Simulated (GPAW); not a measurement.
# Ethenedithiol between two Ag chains: one junction, four ways to compute it

The conductance of ethenedithiol between two Ag chains at zero bias, for electrons of each energy, on one geometry (GPAW), by PBE and DZP basis; PBE and SZP basis; PBE and SZ basis; revPBE and DZP basis. SZ, SZP and DZP are atomic-orbital bases of growing size. The atoms stand where they were built, without relaxation. Both spins are treated alike.

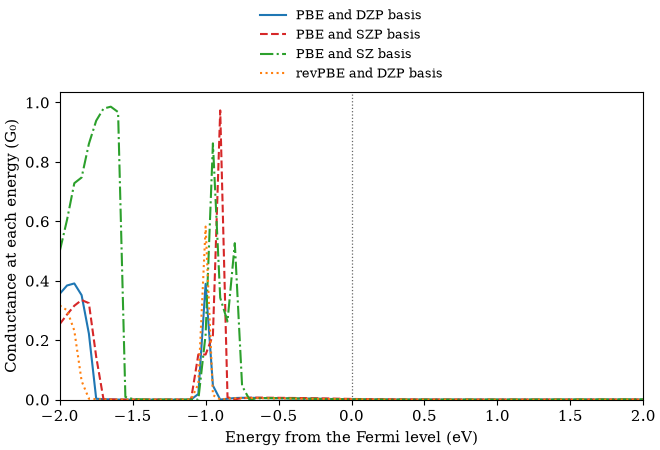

| run | conductance at the Fermi level (G₀ = 2e²/h) |
| --- | --- |
| PBE and DZP basis | 0.00128 |
| PBE and SZP basis | 0.00230 |
| PBE and SZ basis | 0.000862 |
| revPBE and DZP basis | 0.00111 |

At the Fermi level the largest conductance, 0.00230 G₀ (PBE and SZP basis), is 2.7 times the smallest, 0.000862 G₀ (PBE and SZ basis). The largest difference from the first one anywhere in the window is 0.99 G₀. Peaks and dips narrower than the step between energies can be missed or misdrawn.

Wall times in the study that this comes from, which may hold more runs than are used here (GPAW, transmission, Ag6HCS, 18 atoms, k-mesh 1×1×2, transverse mesh 1×1), all on 1 thread of Arm Neoverse V2, shared host:

| level | basis | wall time |
| --- | --- | --- |
| PBE, LCAO | dzp | 93 s |
| PBE, LCAO | szp(dzp) | 55 s |
| PBE, LCAO | sz(dzp) | 45 s |
| revPBE, LCAO | dzp | 93 s |
